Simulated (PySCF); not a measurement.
C10H8O4W: geometry relaxation (part 2 of 2)

Continued. System: C10H8O4W (WCp(COMe)(CO)3). Method: PBE0-D3(BJ)/def2-SVP geometry optimisation, gas phase (PySCF 2.14.0). It belongs to a series of runs on one base structure; here: ligand: H to COMe.

Geometry of the input (Å):
```
W  -0.4100  -0.1266  0.0693
C  0.6726  0.5491  1.9886
C  0.4653  -0.8456  1.9854
C  -0.7640  -1.1134  2.0818
C  -1.5598  0.0966  2.1251
C  -0.6106  1.1712  2.0533
H  1.6622  1.0828  2.0591
H  1.3706  -1.5489  2.0756
H  -1.3069  -2.0765  2.3363
H  -2.6188  0.2358  2.3703
H  -0.8265  2.2008  2.2425
C  1.4342  -0.1253  -1.0838
C  1.5335  0.2183  -2.5946
O  2.2871  -0.3695  -0.3502
H  2.4130  -0.4606  -2.9602
H  0.7119  0.0837  -3.1287
H  1.9332  1.2639  -2.6542
C  -0.4947  1.5568  -1.0900
O  -0.5067  2.4653  -1.7479
C  -2.2165  -0.0855  -0.9750
O  -3.1261  -0.1279  -1.6875
C  -0.1779  -1.6318  -1.1922
O  -0.0080  -2.4231  -1.9448
```

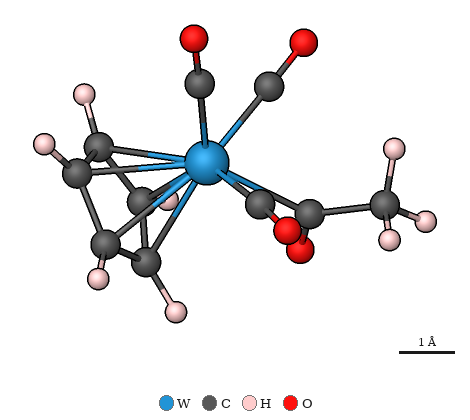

Figure 1. The geometry at step 20 of the log (ball-and-stick view, seen at a tilt).

Trajectory as extended XYZ, continued:
```
23
Properties=species:S:1:pos:R:3:forces:R:3 step=14 energy=-20481.61227
W    -0.4996   -0.0399    0.0312   -0.0189  -0.0093  -0.0079
C     0.7753    0.5814    1.9153   -0.0027   0.0181  -0.0027
C     0.6112   -0.8349    1.9265   -0.0385  -0.0218   0.0135
C    -0.7740   -1.1130    2.1252    0.0606  -0.0039   0.0032
C    -1.4545    0.1322    2.2240   -0.0099  -0.0095  -0.0047
C    -0.5022    1.1766    2.1046    0.0134  -0.0032   0.0138
H     1.7186    1.1043    1.7706    0.0004  -0.0009  -0.0042
H     1.4092   -1.5653    1.8086    0.0076   0.0069  -0.0001
H    -1.2261   -2.1005    2.2029   -0.0123   0.0056   0.0021
H    -2.5272    0.2607    2.3650    0.0017   0.0111  -0.0032
H    -0.7143    2.2438    2.1495   -0.0021   0.0009  -0.0076
C     1.5060   -0.0488   -1.0938   -0.0270   0.0075  -0.0347
C     1.6341    0.1704   -2.5815    0.0075   0.0042   0.0120
O     2.4822   -0.2355   -0.4154    0.0269  -0.0098   0.0221
H     2.6004   -0.2215   -2.9301    0.0005   0.0006  -0.0009
H     0.8027   -0.2796   -3.1392   -0.0079  -0.0026  -0.0062
H     1.6080    1.2552   -2.7708   -0.0030   0.0012  -0.0009
C    -0.5591    1.5564   -1.1579   -0.0023  -0.0146   0.0150
O    -0.6054    2.5152   -1.7950    0.0016   0.0178  -0.0083
C    -2.3415   -0.1331   -0.7253   -0.0026  -0.0081  -0.0012
O    -3.4146   -0.1880   -1.1359   -0.0011   0.0067   0.0028
C    -0.3786   -1.6445   -1.1325   -0.0025   0.0365   0.0152
O    -0.2933   -2.6018   -1.7676    0.0105  -0.0334  -0.0172
23
Properties=species:S:1:pos:R:3:forces:R:3 step=15 energy=-20481.61253
W    -0.4966   -0.0432    0.0360   -0.0405   0.0011  -0.0134
C     0.7923    0.5873    1.9083    0.0012   0.0083  -0.0116
C     0.6318   -0.8297    1.9252   -0.0226  -0.0122   0.0095
C    -0.7506   -1.1102    2.1358    0.0470  -0.0154   0.0055
C    -1.4337    0.1333    2.2365   -0.0096  -0.0106  -0.0110
C    -0.4851    1.1796    2.1060    0.0136   0.0031   0.0137
H     1.7324    1.1129    1.7528    0.0032  -0.0040  -0.0002
H     1.4295   -1.5597    1.8028    0.0120   0.0122   0.0012
H    -1.1984   -2.0991    2.2202   -0.0181   0.0078   0.0023
H    -2.5060    0.2602    2.3832    0.0029   0.0084   0.0041
H    -0.6992    2.2465    2.1487   -0.0033  -0.0005  -0.0073
C     1.4966   -0.0478   -1.1099   -0.0071   0.0045  -0.0187
C     1.6117    0.1684   -2.5990    0.0020   0.0081   0.0122
O     2.4791   -0.2297   -0.4390    0.0138  -0.0084   0.0136
H     2.5866   -0.1988   -2.9504   -0.0012  -0.0017  -0.0013
H     0.7901   -0.3078   -3.1498   -0.0062  -0.0009  -0.0038
H     1.5536    1.2508   -2.7941   -0.0032   0.0013  -0.0026
C    -0.5754    1.5519   -1.1531    0.0021  -0.0023   0.0083
O    -0.6340    2.5113   -1.7886    0.0014   0.0030  -0.0005
C    -2.3466   -0.1398   -0.6991    0.0014  -0.0086  -0.0044
O    -3.4243   -0.1951   -1.0973   -0.0012   0.0058   0.0029
C    -0.3874   -1.6474   -1.1297    0.0050   0.0139   0.0057
O    -0.3092   -2.6040   -1.7672    0.0073  -0.0128  -0.0043
23
Properties=species:S:1:pos:R:3:forces:R:3 step=16 energy=-20481.61295
W    -0.4945   -0.0476    0.0412   -0.0526   0.0027  -0.0055
C     0.8117    0.5932    1.8988    0.0023  -0.0034  -0.0157
C     0.6558   -0.8245    1.9227    0.0074  -0.0030   0.0002
C    -0.7228   -1.1088    2.1477    0.0166  -0.0147   0.0077
C    -1.4095    0.1329    2.2506   -0.0041  -0.0035  -0.0135
C    -0.4654    1.1817    2.1072    0.0078   0.0073   0.0096
H     1.7480    1.1217    1.7304    0.0039  -0.0068   0.0042
H     1.4547   -1.5522    1.7951    0.0116   0.0118   0.0010
H    -1.1670   -2.0986    2.2404   -0.0145   0.0078   0.0009
H    -2.4808    0.2580    2.4052    0.0029   0.0019   0.0104
H    -0.6828    2.2481    2.1467   -0.0041  -0.0015  -0.0046
C     1.4847   -0.0462   -1.1282    0.0177   0.0006   0.0077
C     1.5844    0.1694   -2.6181   -0.0037   0.0101   0.0065
O     2.4743   -0.2248   -0.4662   -0.0066  -0.0046  -0.0040
H     2.5660   -0.1739   -2.9753   -0.0025  -0.0031  -0.0012
H     0.7717   -0.3307   -3.1614   -0.0025   0.0013   0.0004
H     1.4952    1.2489   -2.8171   -0.0022   0.0007  -0.0028
C    -0.5948    1.5466   -1.1462    0.0054   0.0147  -0.0030
O    -0.6663    2.5072   -1.7788    0.0010  -0.0103   0.0061
C    -2.3531   -0.1485   -0.6704    0.0022  -0.0055  -0.0075
O    -3.4359   -0.2036   -1.0544   -0.0013   0.0016   0.0016
C    -0.3951   -1.6512   -1.1262    0.0139  -0.0168  -0.0092
O    -0.3215   -2.6075   -1.7653    0.0015   0.0129   0.0107
23
Properties=species:S:1:pos:R:3:forces:R:3 step=18 energy=-20481.61439
W    -0.4942   -0.0609    0.0534   -0.0403  -0.0007   0.0237
C     0.8587    0.6046    1.8686    0.0047  -0.0140  -0.0107
C     0.7191   -0.8147    1.9089    0.0530   0.0208  -0.0236
C    -0.6482   -1.1122    2.1747   -0.0604   0.0024   0.0059
C    -1.3460    0.1231    2.2863    0.0163   0.0194  -0.0082
C    -0.4178    1.1811    2.1098   -0.0050   0.0016  -0.0088
H     1.7846    1.1401    1.6681    0.0014  -0.0022   0.0085
H     1.5259   -1.5306    1.7645   -0.0045  -0.0043  -0.0019
H    -1.0844   -2.1035    2.2884    0.0120  -0.0036  -0.0039
H    -2.4136    0.2413    2.4693    0.0009  -0.0158   0.0133
H    -0.6468    2.2454    2.1425   -0.0006  -0.0015   0.0077
C     1.4521   -0.0375   -1.1704    0.0438  -0.0064   0.0502
C     1.5095    0.1888   -2.6602   -0.0093   0.0012  -0.0136
O     2.4595   -0.2156   -0.5349   -0.0355   0.0067  -0.0328
H     2.4952   -0.1143   -3.0417   -0.0030  -0.0001   0.0002
H     0.7057   -0.3456   -3.1849    0.0045   0.0063   0.0066
H     1.3676    1.2631   -2.8562    0.0034   0.0008   0.0007
C    -0.6478    1.5348   -1.1235    0.0042   0.0247  -0.0156
O    -0.7488    2.4997   -1.7458    0.0001  -0.0210   0.0095
C    -2.3713   -0.1789   -0.6054    0.0019   0.0030  -0.0063
O    -3.4648   -0.2365   -0.9576    0.0000  -0.0107  -0.0033
C    -0.4050   -1.6632   -1.1175    0.0207  -0.0473  -0.0212
O    -0.3320   -2.6188   -1.7582   -0.0083   0.0406   0.0237
23
Properties=species:S:1:pos:R:3:forces:R:3 step=19 energy=-20481.61504
W    -0.4968   -0.0704    0.0612   -0.0128   0.0034   0.0331
C     0.8866    0.6104    1.8464    0.0077  -0.0096  -0.0020
C     0.7608   -0.8099    1.8940    0.0494   0.0281  -0.0289
C    -0.5981   -1.1187    2.1880   -0.0797   0.0119   0.0002
C    -1.3045    0.1112    2.3094    0.0208   0.0245  -0.0001
C    -0.3895    1.1770    2.1122   -0.0078  -0.0084  -0.0195
H     1.8048    1.1516    1.6266   -0.0014   0.0059   0.0066
H     1.5735   -1.5161    1.7351   -0.0158  -0.0150  -0.0028
H    -1.0267   -2.1118    2.3133    0.0263  -0.0115  -0.0052
H    -2.3688    0.2211    2.5154   -0.0006  -0.0195   0.0076
H    -0.6281    2.2392    2.1439    0.0036  -0.0009   0.0150
C     1.4304   -0.0272   -1.1937    0.0289  -0.0084   0.0448
C     1.4596    0.2121   -2.6820   -0.0080  -0.0078  -0.0192
O     2.4490   -0.2079   -0.5774   -0.0273   0.0115  -0.0288
H     2.4420   -0.0758   -3.0831   -0.0012   0.0031   0.0006
H     0.6541   -0.3306   -3.1957    0.0047   0.0076   0.0058
H     1.2984    1.2852   -2.8690    0.0068   0.0022   0.0032
C    -0.6848    1.5281   -1.1066   -0.0014   0.0089  -0.0116
O    -0.8038    2.4957   -1.7212    0.0002  -0.0138   0.0040
C    -2.3835   -0.2054   -0.5686   -0.0001   0.0034  -0.0019
O    -3.4819   -0.2703   -0.9040    0.0025  -0.0145  -0.0047
C    -0.4060   -1.6716   -1.1122    0.0135  -0.0298  -0.0100
O    -0.3293   -2.6261   -1.7538   -0.0083   0.0287   0.0139
23
Properties=species:S:1:pos:R:3:forces:R:3 step=20 energy=-20481.61515
W    -0.5012   -0.0810    0.0696    0.0267   0.0106   0.0428
C     0.9140    0.6163    1.8215    0.0027  -0.0052   0.0124
C     0.8051   -0.8050    1.8728    0.0312   0.0164  -0.0229
C    -0.5437   -1.1291    2.1978   -0.0659   0.0193  -0.0079
C    -1.2606    0.0932    2.3338    0.0183   0.0203   0.0100
C    -0.3620    1.1691    2.1162   -0.0116  -0.0103  -0.0247
H     1.8222    1.1659    1.5825   -0.0080   0.0122   0.0029
H     1.6233   -1.5002    1.6955   -0.0204  -0.0239  -0.0031
H    -0.9599   -2.1261    2.3329    0.0342  -0.0144  -0.0045
H    -2.3205    0.1905    2.5669   -0.0020  -0.0136  -0.0023
H    -0.6124    2.2284    2.1512    0.0063   0.0015   0.0196
C     1.4068   -0.0114   -1.2151   -0.0035  -0.0087   0.0140
C     1.4065    0.2458   -2.7009   -0.0027  -0.0153  -0.0165
O     2.4372   -0.1949   -0.6204   -0.0010   0.0130  -0.0097
H     2.3823   -0.0330   -3.1244    0.0001   0.0059   0.0013
H     0.5941   -0.2961   -3.2042    0.0007   0.0066   0.0016
H     1.2358    1.3197   -2.8734    0.0087   0.0035   0.0048
C    -0.7268    1.5201   -1.0871   -0.0103  -0.0097  -0.0086
O    -0.8646    2.4899   -1.6937   -0.0007   0.0050  -0.0073
C    -2.3963   -0.2409   -0.5324   -0.0048  -0.0004   0.0029
O    -3.4983   -0.3201   -0.8525    0.0052  -0.0139  -0.0038
C    -0.4033   -1.6796   -1.1074   -0.0001   0.0048   0.0068
O    -0.3205   -2.6319   -1.7509   -0.0033  -0.0039  -0.0078
23
Properties=species:S:1:pos:R:3:forces:R:3 step=21 energy=-20481.61554
W    -0.5032   -0.0825    0.0715    0.0350   0.0207   0.0233
C     0.9169    0.6171    1.8177    0.0026  -0.0001   0.0140
C     0.8141   -0.8047    1.8645    0.0031   0.0045  -0.0074
C    -0.5324   -1.1350    2.1957   -0.0271   0.0138  -0.0117
C    -1.2530    0.0840    2.3393    0.0063   0.0057   0.0133
C    -0.3599    1.1640    2.1203   -0.0057  -0.0108  -0.0196
H     1.8220    1.1713    1.5773   -0.0071   0.0126  -0.0010
H     1.6329   -1.4975    1.6804   -0.0150  -0.0173  -0.0021
H    -0.9418   -2.1350    2.3293    0.0238  -0.0106  -0.0013
H    -2.3117    0.1747    2.5798   -0.0024  -0.0042  -0.0074
H    -0.6137    2.2223    2.1617    0.0058   0.0009   0.0151
C     1.4029   -0.0028   -1.2167   -0.0253  -0.0049  -0.0138
C     1.3971    0.2601   -2.7020    0.0010  -0.0109  -0.0057
O     2.4358   -0.1856   -0.6270    0.0175   0.0093   0.0084
H     2.3701   -0.0203   -3.1305    0.0011   0.0037   0.0004
H     0.5804   -0.2759   -3.2041   -0.0031   0.0039  -0.0019
H     1.2307    1.3356   -2.8687    0.0073   0.0035   0.0036
C    -0.7384    1.5192   -1.0837   -0.0098  -0.0219  -0.0010
O    -0.8804    2.4883   -1.6904   -0.0026   0.0108  -0.0079
C    -2.3986   -0.2542   -0.5282   -0.0026  -0.0066   0.0048
O    -3.4998   -0.3437   -0.8483    0.0034  -0.0079  -0.0019
C    -0.3991   -1.6795   -1.1073   -0.0091   0.0308   0.0195
O    -0.3137   -2.6303   -1.7521    0.0030  -0.0251  -0.0197
23
Properties=species:S:1:pos:R:3:forces:R:3 step=22 energy=-20481.61591
W    -0.5039   -0.0837    0.0735    0.0292   0.0292   0.0019
C     0.9185    0.6188    1.8166   -0.0010  -0.0029   0.0120
C     0.8228   -0.8037    1.8566   -0.0162  -0.0095   0.0099
C    -0.5211   -1.1422    2.1921    0.0163   0.0012  -0.0100
C    -1.2470    0.0722    2.3445   -0.0038  -0.0101   0.0116
C    -0.3602    1.1573    2.1263   -0.0019  -0.0012  -0.0076
H     1.8191    1.1803    1.5762   -0.0056   0.0068  -0.0035
H     1.6416   -1.4946    1.6658   -0.0023  -0.0049  -0.0012
H    -0.9207   -2.1466    2.3222    0.0054  -0.0036   0.0022
H    -2.3053    0.1547    2.5902   -0.0011   0.0059  -0.0089
H    -0.6180    2.2142    2.1767    0.0021   0.0008   0.0062
C     1.3993    0.0084   -1.2189   -0.0310  -0.0022  -0.0313
C     1.3902    0.2754   -2.7037    0.0015  -0.0023   0.0073
O     2.4346   -0.1706   -0.6326    0.0264   0.0054   0.0217
H     2.3622   -0.0046   -3.1347    0.0007  -0.0004  -0.0013
H     0.5714   -0.2565   -3.2064   -0.0067   0.0017  -0.0038
H     1.2270    1.3522   -2.8652    0.0030   0.0038   0.0009
C    -0.7520    1.5175   -1.0802   -0.0065  -0.0187  -0.0011
O    -0.9006    2.4853   -1.6873   -0.0027   0.0123  -0.0072
C    -2.3991   -0.2700   -0.5231   -0.0015  -0.0145   0.0038
O    -3.4992   -0.3725   -0.8433   -0.0006  -0.0002   0.0013
C    -0.3945   -1.6769   -1.1093   -0.0112   0.0324   0.0163
O    -0.3080   -2.6250   -1.7579    0.0075  -0.0290  -0.0192
23
Properties=species:S:1:pos:R:3:forces:R:3 step=24 energy=-20481.61589
W    -0.5034   -0.0886    0.0770    0.0155   0.0266  -0.0217
C     0.9220    0.6216    1.8151   -0.0017  -0.0075   0.0049
C     0.8432   -0.8023    1.8457   -0.0119  -0.0091   0.0136
C    -0.4941   -1.1587    2.1881    0.0225  -0.0112  -0.0021
C    -1.2334    0.0458    2.3541   -0.0080  -0.0161   0.0048
C    -0.3610    1.1424    2.1368   -0.0009   0.0046   0.0024
H     1.8128    1.1976    1.5723    0.0001  -0.0015  -0.0035
H     1.6660   -1.4853    1.6437    0.0082   0.0094   0.0006
H    -0.8772   -2.1701    2.3140   -0.0096   0.0037   0.0034
H    -2.2912    0.1141    2.6061   -0.0001   0.0066  -0.0045
H    -0.6297    2.1959    2.1992   -0.0013  -0.0008  -0.0031
C     1.3898    0.0315   -1.2276   -0.0054  -0.0021  -0.0155
C     1.3706    0.3089   -2.7105    0.0002   0.0033   0.0079
O     2.4307   -0.1399   -0.6482    0.0051   0.0059   0.0103
H     2.3389    0.0297   -3.1503   -0.0017  -0.0027  -0.0013
H     0.5460   -0.2144   -3.2127   -0.0040   0.0028  -0.0009
H     1.2123    1.3883   -2.8606    0.0001   0.0016  -0.0011
C    -0.7786    1.5125   -1.0711   -0.0055  -0.0035  -0.0011
O    -0.9403    2.4796   -1.6760   -0.0020  -0.0012  -0.0001
C    -2.3997   -0.3036   -0.5080    0.0027  -0.0098   0.0036
O    -3.4994   -0.4262   -0.8223   -0.0024   0.0015   0.0040
C    -0.3809   -1.6729   -1.1155   -0.0035   0.0001  -0.0015
O    -0.2861   -2.6160   -1.7709    0.0035  -0.0006   0.0009
23
Properties=species:S:1:pos:R:3:forces:R:3 step=25 energy=-20481.61596
W    -0.5026   -0.0895    0.0769    0.0130   0.0184  -0.0181
C     0.9214    0.6218    1.8161   -0.0013  -0.0064   0.0039
C     0.8457   -0.8024    1.8458   -0.0047  -0.0037   0.0077
C    -0.4906   -1.1619    2.1875    0.0100  -0.0096  -0.0005
C    -1.2327    0.0408    2.3544   -0.0047  -0.0113   0.0027
C    -0.3627    1.1396    2.1381   -0.0010   0.0022   0.0019
H     1.8109    1.1999    1.5736    0.0006  -0.0020  -0.0025
H     1.6702   -1.4832    1.6433    0.0071   0.0085   0.0003
H    -0.8721   -2.1740    2.3127   -0.0074   0.0032   0.0021
H    -2.2908    0.1072    2.6058   -0.0004   0.0036  -0.0027
H    -0.6337    2.1925    2.2014   -0.0012  -0.0007  -0.0030
C     1.3890    0.0357   -1.2292    0.0059  -0.0043  -0.0001
C     1.3684    0.3144   -2.7116   -0.0010   0.0024   0.0017
O     2.4305   -0.1339   -0.6499   -0.0063   0.0079  -0.0008
H     2.3364    0.0358   -3.1527   -0.0015  -0.0021  -0.0010
H     0.5434   -0.2085   -3.2139   -0.0015   0.0036   0.0012
H     1.2097    1.3939   -2.8606    0.0012   0.0013  -0.0006
C    -0.7818    1.5113   -1.0703   -0.0062   0.0005  -0.0012
O    -0.9456    2.4783   -1.6751   -0.0016  -0.0043   0.0016
C    -2.3990   -0.3084   -0.5057    0.0010  -0.0051   0.0040
O    -3.4991   -0.4328   -0.8177   -0.0012  -0.0009   0.0027
C    -0.3774   -1.6722   -1.1173    0.0005  -0.0103  -0.0061
O    -0.2803   -2.6147   -1.7734    0.0005   0.0092   0.0068
```

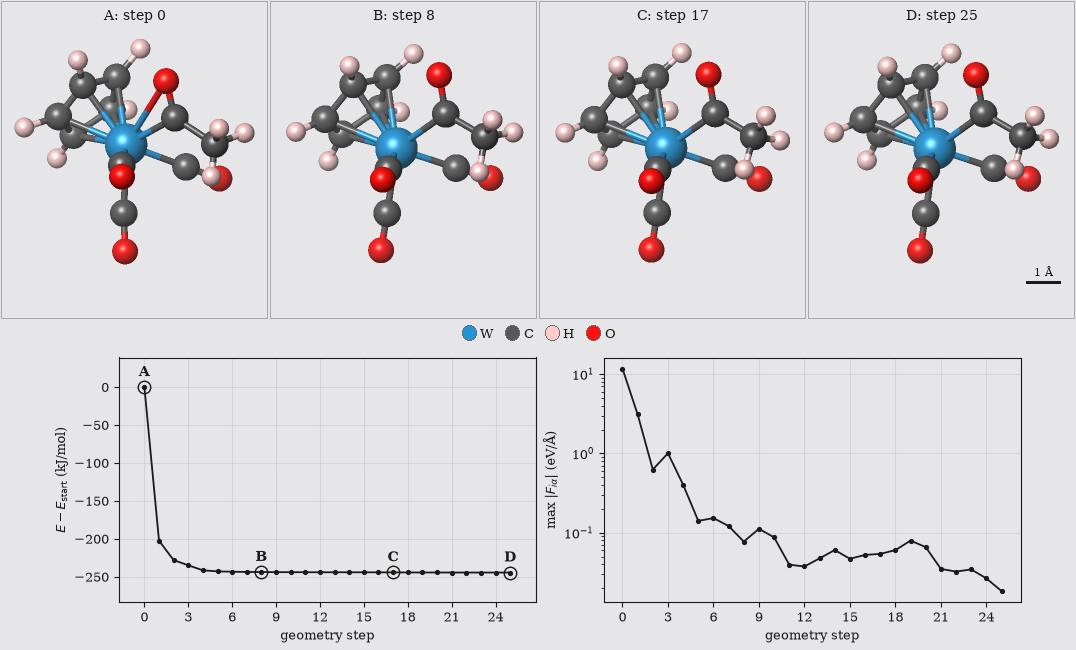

Figure 2. Frames of the relaxation (ball-and-stick view, seen at a tilt) above the curves, on which the letters mark them (steps are counted from 0).

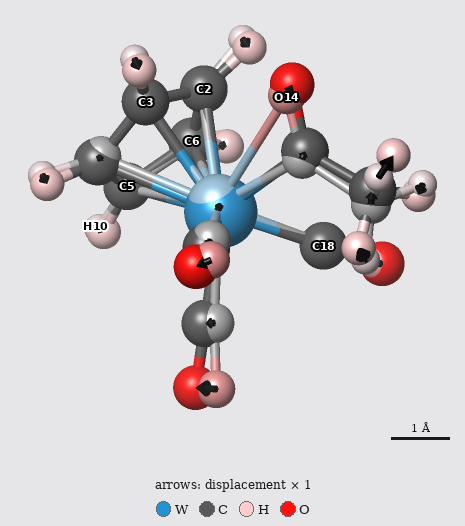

Figure 3. Start (faint) and end (solid) with the displacements as black arrows, at true length (ball-and-stick view, seen at a tilt). The two geometries are laid on each other by the best rigid fit. H15 moves most after the best rigid fit: 0.50 Å. Largest moves by element: H 0.50 Å, O 0.46 Å, C 0.24 Å, W 0.14 Å. Among the contacts that change: W1–O14 2.740 → 3.022 Å, C3–C4 1.262 → 1.425 Å, W1–C12 2.175 → 2.302 Å, W1–C3 2.226 → 2.336 Å. Among the angles that change: W1–C6–H11 133.6° → 122.0°, W1–C5–H10 132.5° → 121.2°, C5–C4–H9 116.1° → 126.1°. The energy falls by 244.3 kJ/mol in 25 geometry steps. Largest force component: 12 eV/Å at the start, 0.018 eV/Å at the end. (Atoms are counted from 1 in the order of the input.)

Summary:

| quantity | value |
| --- | --- |
| outcome | converged |
| total energy | −752.685510 hartree |
| dipole moment | 2.66 D |
| point group | C1 |
| wall time | 11 min (CPU time 27 min) |
| peak memory | 2.2 GiB |

Hardware: 2 threads of AMD EPYC 9R45. The host was shared with other jobs.
